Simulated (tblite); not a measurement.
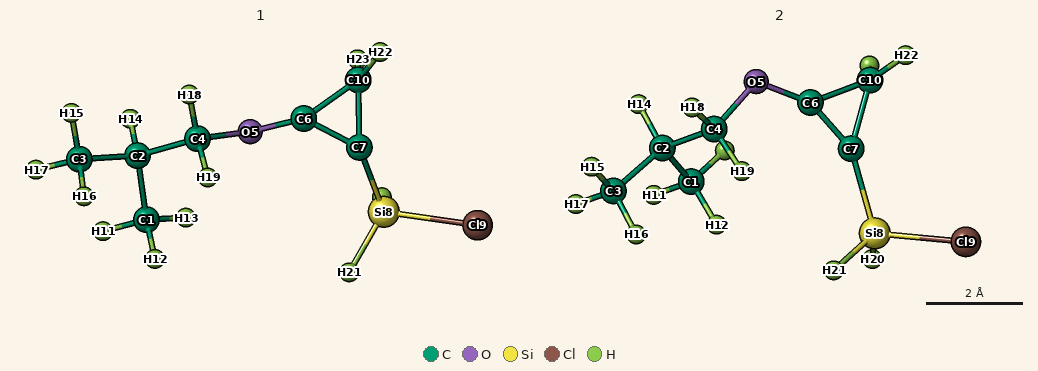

Two geometries of C$_{7}$H$_{13}$ClOSi, drawn at one scale. One is the start of a relaxation, the other its converged end. A ball-and-stick model, seen at a tilt.

Method: tblite 0.8.0, GFN2-xTB geometry optimisation, gas phase. 

Which of the two is the end point?

Answer. Structure 2 is the relaxed one. The atom that moves furthest after the best rigid fit is H20 (1.53 Å). Largest moves by element: H 1.53 Å, O 1.32 Å, C 1.00 Å, Cl 0.95 Å, Si 0.87 Å. Near-neighbour distances that change, for instance: C7–C10 1.418 → 1.534 Å, C7–Si8 1.761 → 1.841 Å, O5–C6 1.365 → 1.314 Å, C6–C10 1.446 → 1.476 Å. Bond angles that change, for instance: O5–C6–C7 122.0° → 151.7°, C6–C7–Si8 134.8° → 152.5°, O5–C6–C10 128.6° → 141.9°. Among other motions, torsion angles change about C4–O5 by about 80°. Over 229 geometry steps the energy falls by 44.8 kcal/mol. The run took 2.9 s on 1 thread of Arm Neoverse V1, on a shared host.
